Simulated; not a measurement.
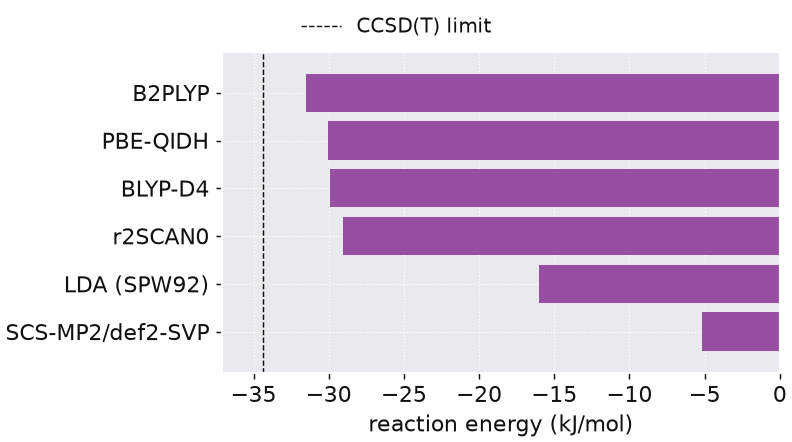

Electronic reaction energy of CH₇NOSi (NC[SiH2]O) + HBr (Br) → CH₅BrOSi (O[SiH2]CBr) + NH₃ (N) (SMILES in brackets) at several levels (functionals in def2-TZVPP unless a basis is named), isolated molecules at PBE0-D4 triple-zeta geometries, minima by their frequencies, no zero-point or thermal terms. The line is frozen-core CCSD(T) at the basis limit (MP2 extrapolated from triple and quadruple zeta, plus CCSD(T) less MP2 in a smaller set). B2PLYP and PBE-QIDH hold a correlation term that converges slowly with the basis, so part of the distance to the limit is basis error. No dispersion term is added to B2PLYP, PBE-QIDH and r2SCAN0. The distance of SCS-MP2/def2-SVP to the limit includes basis error.

Question: What range do the values span, the line included?

Answer: From −34.3 kJ/mol (CCSD(T) limit) to −5.2 kJ/mol (SCS-MP2/def2-SVP).

Question: Give the values.

Answer:
```
           level  kJ/mol  less CCSD(T) limit
          B2PLYP   −31.5                 2.8
        PBE-QIDH   −30.0                 4.3
         BLYP-D4   −29.9                 4.5
         r2SCAN0   −29.0                 5.3
     LDA (SPW92)   −16.0                18.3
SCS-MP2/def2-SVP    −5.2                29.1
   CCSD(T) limit   −34.3                 0.0
```

Note: no scalar relativity up to krypton; outer-core shells are correlated without core-valence functions, which makes the correlated values less sure; one conformer of each flexible molecule.
